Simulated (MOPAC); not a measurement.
**C2H9BOSi (SMILES BOC[SiH2]C): MNDOD**

What is the adiabatic ionisation energy of C2H9BOSi at MNDOD? 

The results are computed with MOPAC 23.2.5.

5 further runs of the same task are left out: 5 set aside as unsound or not needed.

## (1) The structure to begin with

C2H9BOSi has 14 atoms, charge 0, and is taken as a singlet. As SMILES, `BOC[SiH2]C`. All atoms were displaced at random from a relaxed shape. The run starts from this shape.

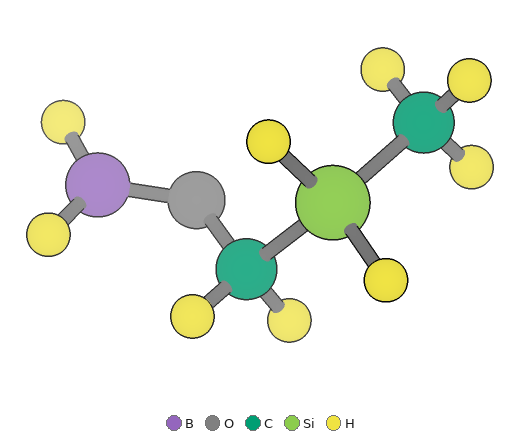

The structure, seen from a chosen angle (boron purple, oxygen grey, carbon teal, silicon green, hydrogen yellow).

## (2) A structure relaxation at MNDOD

The input, calc.mop:

```
MNDOD EF DISP SINGLET PRECISE GNORM=0.02 MULLIK CYCLES=300 AUX(PRECISION=9) THREADS=1
C2H9BOSi

B     -0.019090 1     1.793626 1     1.854881 1
O     -0.561002 1     0.904557 1     1.012951 1
C     -0.209839 1    -0.450554 1     0.987939 1
Si     0.637960 1    -0.878143 1    -0.640854 1
C     -0.421770 1    -0.462245 1    -2.100968 1
H      0.778400 1     1.413324 1     2.660548 1
H     -0.379821 1     2.939515 1     1.767698 1
H      0.436122 1    -0.700619 1     1.849556 1
H     -1.133341 1    -1.052412 1     1.111744 1
H      0.963901 1    -2.346600 1    -0.624248 1
H      1.922858 1    -0.108488 1    -0.678794 1
H     -1.355406 1    -1.034178 1    -2.083595 1
H      0.082795 1    -0.634736 1    -3.029408 1
H     -0.702582 1     0.607782 1    -2.051516 1
```

Started as:

```sh
$ mopac calc.mop
```

calc.out:

```text
MOPAC v23.2.5
MNDOD CALCULATION RESULTS
[...]
 *  GNORM      - EXIT WHEN GRADIENT NORM DROPS BELOW 0.020
[...]
           Empirical Formula: C2 H9 O B Si  =    14 atoms
      MOLECULAR POINT GROUP   :   C1
[...]
 CYCLE:     1 TIME:   0.012 TIME LEFT:  2.00D  GRAD.:   111.146 HEAT: -70.59147
[...]
 CYCLE:   101 TIME:   0.008 TIME LEFT:  2.00D  GRAD.:     0.011 HEAT: -79.02052
[...]
     SCF FIELD WAS ACHIEVED
[...]
                              SUM =        -79.02052 KCAL/MOL = FINAL HEAT OF FORMATION
          TOTAL ENERGY            =       -863.90228 EV
          ELECTRONIC ENERGY       =      -2995.08585 EV
          CORE-CORE REPULSION     =       2131.18357 EV
          COSMO AREA              =        145.59 SQUARE ANGSTROMS
          COSMO VOLUME            =        136.70 CUBIC ANGSTROMS
          GRADIENT NORM           =          0.01082          =       0.00289 PER ATOM
          IONIZATION POTENTIAL    =         11.538123 EV
          HOMO LUMO ENERGIES (EV) =        -11.538  1.819
          NO. OF FILLED LEVELS    =         15
          MOLECULAR WEIGHT        =         87.9880         POINT GROUP:  C1
[...]
                             CARTESIAN COORDINATES
   1    B       -0.342008786     1.811527176     2.042544096
   2    O       -0.077867955     1.029189234     0.985721484
   3    C        0.028910426    -0.381857284     0.993047473
   4   Si        0.641674179    -0.952919360    -0.739315676
   5    C       -0.521061988    -0.491633086    -2.133921605
   6    H       -0.512646539     1.389842920     3.121726398
   7    H       -0.394882360     2.960867319     1.832342729
   8    H        0.748308509    -0.736130513     1.785731665
   9    H       -0.965060335    -0.854771809     1.238034467
  10    H        0.742367137    -2.364352705    -0.651746452
  11    H        1.930954820    -0.420621028    -0.974875140
  12    H       -1.546666038    -0.898504555    -1.966489324
  13    H       -0.148966658    -0.903463855    -3.103096413
[...]
              NET ATOMIC CHARGES AND DIPOLE CONTRIBUTIONS
  ATOM NO.   TYPE          CHARGE      No. of ELECS.   s-Pop       p-Pop       d-Pop
    1          B           0.109905        2.8901     1.20518     1.68492
    2          O          -0.230520        6.2305     1.74418     4.48634
    3          C          -0.091921        4.0919     1.27207     2.81985
    4         Si           0.921623        3.0784     1.01741     1.78230     0.27867
    5          C          -0.264779        4.2648     1.25994     3.00484
    6          H          -0.048436        1.0484     1.04844
    7          H          -0.019032        1.0190     1.01903
    8          H           0.027125        0.9729     0.97288
    9          H           0.022766        0.9772     0.97723
   10          H          -0.272818        1.2728     1.27282
   11          H          -0.262605        1.2626     1.26260
   12          H           0.032072        0.9679     0.96793
[...]
 DIPOLE           X         Y         Z       TOTAL
 POINT-CHG.    -0.248    -0.937    -0.731     1.214
 HYBRID        -0.406    -0.083     0.389     0.568
 SUM           -0.654    -1.020    -0.342     1.259
[...]
 * JOB ENDED NORMALLY *
[...]
```

It took 0.79 s on 1 thread of Arm Neoverse N1, shared host.

Step by step:

| step | energy from the first frame kept (eV) | largest force (eV/Å) |
| --- | --- | --- |
| 0 | 0.0000 | 2.5329 |
| 5 | -0.2875 | 0.4846 |
| 10 | -0.3161 | 0.2234 |
| 15 | -0.3248 | 0.1533 |
| 20 | -0.3288 | 0.0506 |
| 25 | -0.3329 | 0.0442 |
| 30 | -0.3365 | 0.0563 |
| 35 | -0.3424 | 0.1066 |
| 40 | -0.3513 | 0.3191 |
| 45 | -0.3578 | 0.0616 |
| 50 | -0.3614 | 0.0497 |
| 55 | -0.3634 | 0.1043 |
| 60 | -0.3641 | 0.0238 |
| 65 | -0.3645 | 0.0645 |
| 70 | -0.3648 | 0.0124 |
| 75 | -0.3649 | 0.0260 |
| 80 | -0.3653 | 0.0080 |
| 85 | -0.3654 | 0.0025 |
| 90 | -0.3654 | 0.0054 |
| 95 | -0.3655 | 0.0058 |
| 100 | -0.3655 | 0.0002 |

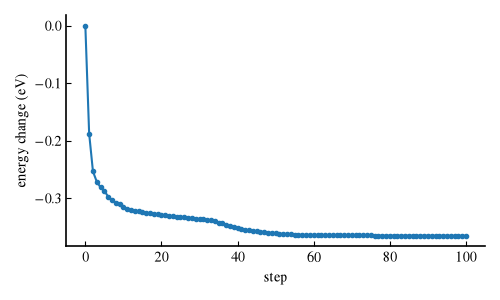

Energy along the run.

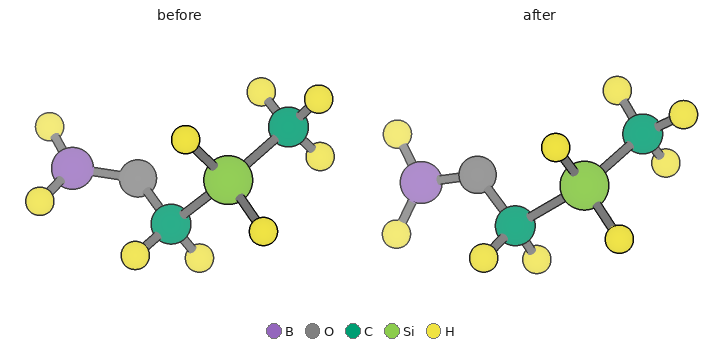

Before and after, at one scale.

After the run. Bond lengths: B1–O2 1.341 Å, O2–C3 1.415 Å, C3–Si4 1.924 Å, Si4–C5 1.873 Å, B1–H6 1.171 Å, B1–H7 1.170 Å, C3–H8 1.128 Å, C3–H9 1.128 Å, Si4–H10 1.418 Å, Si4–H11 1.415 Å, C5–H12 1.116 Å, C5–H13 1.117 Å, C5–H14 1.116 Å. Some angles: B1–O2–C3 126.3°, O2–C3–Si4 108.4°, C3–Si4–C5 113.5°, O2–B1–H6 123.0°, O2–B1–H7 116.1°, O2–C3–H8 111.4°, O2–C3–H9 110.7°, Si4–C3–H8 109.7°, Si4–C3–H9 110.6°, C3–Si4–H10 105.2°.

## (3) The doublet cation: a geometry optimisation at MNDOD

The input, c2h9bosi.mop:

```
MNDOD GNORM=0.05 CYCLES=300 CHARGE=1 DISP UHF AUX(PRECISION=9) THREADS=1
job C2H9BOSi

B -0.342009 1 1.811527 1 2.042544 1
O -0.077868 1 1.029189 1 0.985721 1
C 0.028910 1 -0.381857 1 0.993047 1
Si 0.641674 1 -0.952919 1 -0.739316 1
C -0.521062 1 -0.491633 1 -2.133922 1
H -0.512647 1 1.389843 1 3.121726 1
H -0.394882 1 2.960867 1 1.832343 1
H 0.748309 1 -0.736131 1 1.785732 1
H -0.965060 1 -0.854772 1 1.238034 1
H 0.742367 1 -2.364353 1 -0.651746 1
H 1.930955 1 -0.420621 1 -0.974875 1
H -1.546666 1 -0.898505 1 -1.966489 1
H -0.148967 1 -0.903464 1 -3.103096 1
H -0.608877 1 0.614565 1 -2.249861 1
```

Started as:

```sh
$ mopac c2h9bosi.mop
```

c2h9bosi.out (excerpt; [...] marks lines left out):

```text
MOPAC v23.2.5
MNDOD CALCULATION RESULTS
[...]
 *  GNORM      - EXIT WHEN GRADIENT NORM DROPS BELOW 0.050
[...]
           Empirical Formula: C2 H9 O B Si  =    14 atoms
      MOLECULAR POINT GROUP   :   C1
[...]
 CYCLE:     1 TIME:   0.023 TIME LEFT:  2.00D  GRAD.:   189.341 HEAT:  175.1146
[...]
 CYCLE:   141 TIME:   0.008 TIME LEFT:  2.00D  GRAD.:     0.035 HEAT:  146.4488
[...]
     SCF FIELD WAS ACHIEVED
[...]
                              SUM =        146.44880 KCAL/MOL = FINAL HEAT OF FORMATION
          TOTAL ENERGY            =       -854.12520 EV
          ELECTRONIC ENERGY       =      -2947.97844 EV
          CORE-CORE REPULSION     =       2093.85324 EV
          COSMO AREA              =        149.71 SQUARE ANGSTROMS
          COSMO VOLUME            =        141.92 CUBIC ANGSTROMS
          GRADIENT NORM           =          0.03511          =       0.00938 PER ATOM
          IONIZATION POTENTIAL    =         15.632022 EV
          ALPHA SOMO LUMO (EV)    =        -15.632 -5.386
          BETA  SOMO LUMO (EV)    =        -16.557 -7.406
          NO. OF ALPHA ELECTRONS  =         15
          NO. OF BETA  ELECTRONS  =         14
          MOLECULAR WEIGHT        =         87.9880         POINT GROUP:  C1
[...]
                             CARTESIAN COORDINATES
[...]
              NET ATOMIC CHARGES AND DIPOLE CONTRIBUTIONS
  ATOM NO.   TYPE          CHARGE      No. of ELECS.   s-Pop       p-Pop       d-Pop
    1          B           0.241300        2.7587     1.23309     1.52561
    2          O          -0.236088        6.2361     1.71779     4.51830
    3          C           0.035891        3.9641     1.28590     2.67821
    4         Si           1.214518        2.7855     1.06159     1.48907     0.23482
    5          C          -0.323877        4.3239     1.26286     3.06102
    6          H          -0.003237        1.0032     1.00324
    7          H           0.022487        0.9775     0.97751
    8          H           0.104402        0.8956     0.89560
    9          H           0.110254        0.8897     0.88975
   10          H          -0.223717        1.2237     1.22372
   11          H          -0.220823        1.2208     1.22082
   12          H           0.088258        0.9117     0.91174
[...]
                    (S**2)  =    0.752301
[...]
 * JOB ENDED NORMALLY *
[...]
```

Wall time 1.6 s (1 thread of Arm Neoverse N1, shared host).

Steps, from the record of the run:

| step | energy from the first frame kept (eV) | largest force (eV/Å) |
| --- | --- | --- |
| 0 | 0.0000 | 4.8343 |
| 6 | -1.1169 | 1.1417 |
| 12 | -1.2143 | 0.5817 |
| 18 | -1.2270 | 0.0919 |
| 24 | -1.2343 | 0.0560 |
| 30 | -1.2368 | 0.0274 |
| 36 | -1.2376 | 0.0232 |
| 42 | -1.2383 | 0.0174 |
| 48 | -1.2390 | 0.0219 |
| 54 | -1.2402 | 0.0749 |
| 60 | -1.2420 | 0.0199 |
| 66 | -1.2425 | 0.0184 |
| 72 | -1.2428 | 0.0092 |
| 78 | -1.2428 | 0.0065 |
| 84 | -1.2428 | 0.0041 |
| 90 | -1.2429 | 0.0045 |
| 96 | -1.2428 | 0.0482 |
| 102 | -1.2429 | 0.0032 |
| 108 | -1.2429 | 0.0046 |
| 114 | -1.2430 | 0.0123 |
| 120 | -1.2430 | 0.0027 |
| 126 | -1.2430 | 0.0117 |
| 132 | -1.2431 | 0.0037 |
| 138 | -1.2431 | 0.0016 |
| 140 | -1.2431 | 0.0007 |

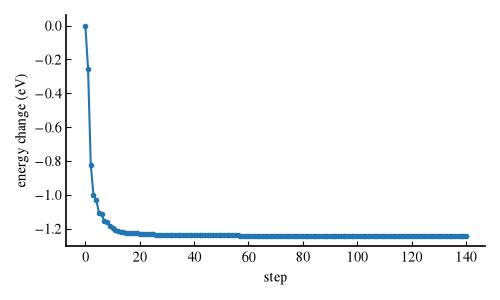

Energy along the run.

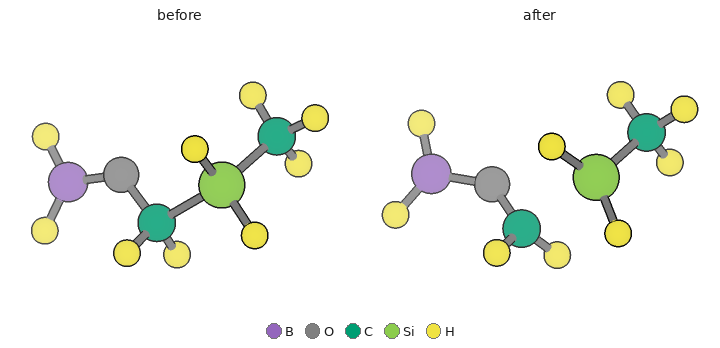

Before and after, at one scale.

After the run. Bond lengths: B1–O2 1.379 Å, O2–C3 1.331 Å, Si4–C5 1.838 Å, B1–H6 1.169 Å, B1–H7 1.167 Å, C3–H8 1.112 Å, C3–H9 1.116 Å, Si4–H10 1.392 Å, Si4–H11 1.392 Å, C5–H12 1.118 Å, C5–H13 1.122 Å, C5–H14 1.118 Å. Some angles: B1–O2–C3 135.5°, O2–B1–H6 119.1°, O2–B1–H7 114.6°, O2–C3–H8 119.0°, O2–C3–H9 115.1°, Si4–C5–H12 112.4°, Si4–C5–H13 109.4°, Si4–C5–H14 112.4°, C5–Si4–H10 118.8°, C5–Si4–H11 119.5°. A long bond or contact: C3–Si4 2.351 Å.

## (4) Results

Level: MNDOD.

| quantity | value |
| --- | --- |
| run 1, MNDOD: total energy at the end | -31.74782 Eh |
| run 1, MNDOD: dipole moment | 1.26 D |
| run 1, MNDOD: HOMO energy | -11.54 eV |
| run 1, MNDOD: LUMO energy | 1.82 eV |
| run 1, MNDOD: HOMO–LUMO gap | 13.36 eV |
| run 1, MNDOD: heat of formation | -79.0 kcal/mol |
| doublet cation: total energy at the end | -31.38852 Eh |
| doublet cation: HOMO energy (over α and β) | -15.63 eV |
| doublet cation: LUMO energy (over α and β) | -7.41 eV |
| doublet cation: heat of formation | 146.4 kcal/mol |
| doublet cation: ⟨S²⟩ | 0.752 |
| adiabatic ionisation energy (to the doublet cation, no zero-point term) | 9.777 eV |

The adiabatic ionisation energy (to the doublet cation, no zero-point term) is 9.78 eV (225 kcal/mol). The optimisation (run 1, MNDOD) took 100 steps and changed the energy by -0.366 eV. The optimisation (doublet cation) took 140 steps and changed the energy by -1.243 eV.
